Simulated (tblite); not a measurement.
Run report: C$_{5}$H$_{12}$Si, frequency calculation

System: C$_{5}$H$_{12}$Si (1,1-dimethylsiletane), SMILES C[Si]1(C)CCC1.
Method: GFN2-xTB harmonic vibrations, gas phase (tblite 0.8.0).

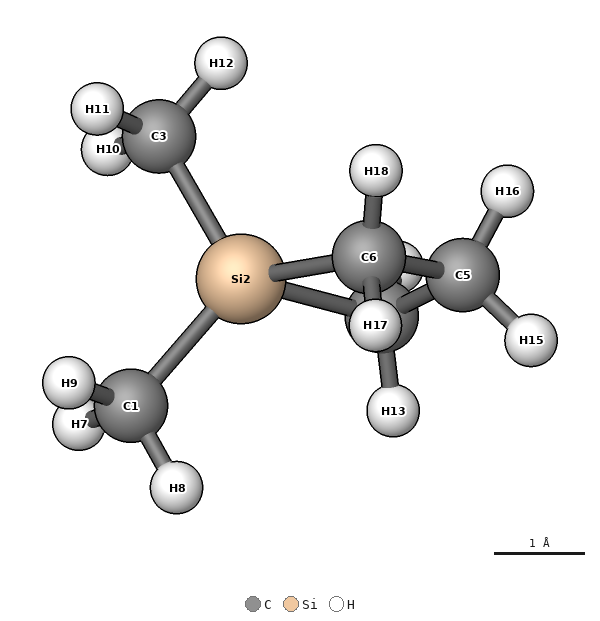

**Figure 1.** The structure (ball-and-stick view, seen at a tilt; atoms are numbered from 1 in the order of the input). Bond lengths as drawn: C–C 1.54 Å, C–H 1.09 Å and C–Si 1.90 to 1.92 Å.

## Input
```
{"job": {"kind": "ir", "xc": "GFN2-xTB", "basis": "xTB"}, "charge": 0, "multiplicity": 1}
C     -1.075212    -1.114470    -1.611080
Si    -0.415604    -0.166537    -0.099264
C     -1.791943     0.088212     1.190824
C      0.706694     1.351661    -0.440906
C      1.850882     0.723108     0.380358
C      1.283871    -0.690998     0.620577
H     -1.886722    -0.569128    -2.082520
H     -0.300966    -1.268143    -2.355586
H     -1.458064    -2.088234    -1.322763
H     -2.617125     0.659452     0.777277
H     -2.189068    -0.864685     1.526709
H     -1.422641     0.619518     2.061972
H      0.980611     1.485319    -1.485194
H      0.388305     2.320840    -0.065469
H      2.803341     0.716499    -0.147645
H      1.992422     1.252938     1.320918
H      1.814787    -1.446037     0.045303
H      1.318911    -0.996679     1.663177
```

The first line tells a small driver script what to run in tblite; the rest is the geometry in Å.

Launched with:
```bash
OMP_NUM_THREADS=1 python <driver script> task.json out
```

## The program's output
```
mode    cm-1     km/mol
  1      49.5      0.03
  2      99.3      0.00
  3     110.2      0.00
  4     141.4      0.02
  5     166.5      2.37
  6     177.2      4.94
  7     188.7      7.31
  8     469.2     12.95
  9     663.8      1.99
 10     666.8     11.76
 11     678.0     25.07
 12     711.6     14.99
 13     761.4     26.08
 14     783.4      0.02
 15     791.7      4.62
 16     816.8     69.86
 17     838.5    184.97
 18     871.1    194.97
 19     888.8    148.01
 20     990.8      7.79
 21    1006.5      0.01
 22    1055.0      1.85
 23    1173.0      0.60
 24    1189.4      6.79
 25    1211.5      8.14
 26    1224.0      0.08
 27    1288.5      3.96
 28    1365.7     16.29
 29    1369.5      7.35
 30    1474.9      0.16
 31    1477.6      2.36
 32    1479.9      0.35
 33    1481.9      0.10
 34    1485.5      0.10
 35    1486.2      0.29
 36    1502.9      0.01
 37    2981.7      7.77
 38    3002.3      0.87
 39    3002.6     47.27
 40    3012.4    132.25
 41    3015.4     60.29
 42    3020.5     26.49
 43    3042.9      7.13
 44    3043.3      0.25
 45    3046.0     14.08
 46    3046.7     69.49
 47    3050.1     55.06
 48    3051.4     33.54
ZPE 409.434  H(298)-E 435.677  G(298)-E 322.402 kJ/mol  S 379.92 J/(mol K)
```

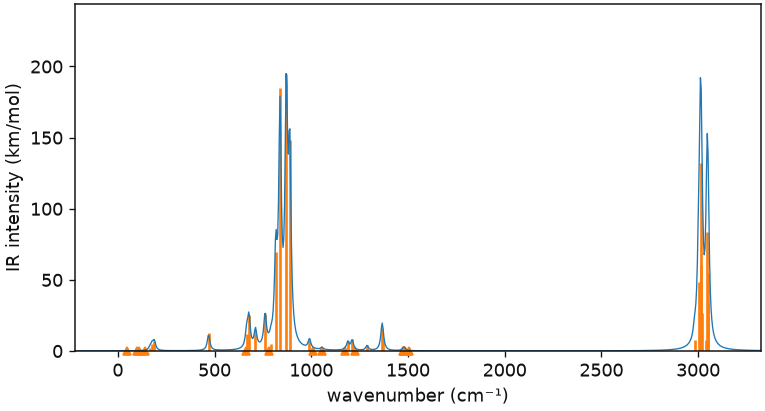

**Figure 2.** Harmonic infrared spectrum, unscaled: sticks (degenerate modes added up, dark ones marked on the axis) with a Lorentzian envelope of 16 cm⁻¹ full width, scaled to the tallest stick. 48 modes from 50 to 3051 cm⁻¹, none imaginary. The strongest line is at 871 cm⁻¹ (195 km/mol).

## Results in brief

```tsv
quantity	value
outcome	converged
total energy	−503.6645 eV
zero-point energy	97.8570 kcal/mol
hardware	1 CPU thread, shared host
wall time	0.67 s
peak memory	0.19 GiB
```

Hardware used: one thread of Arm Neoverse V1. The machine was shared with other jobs.
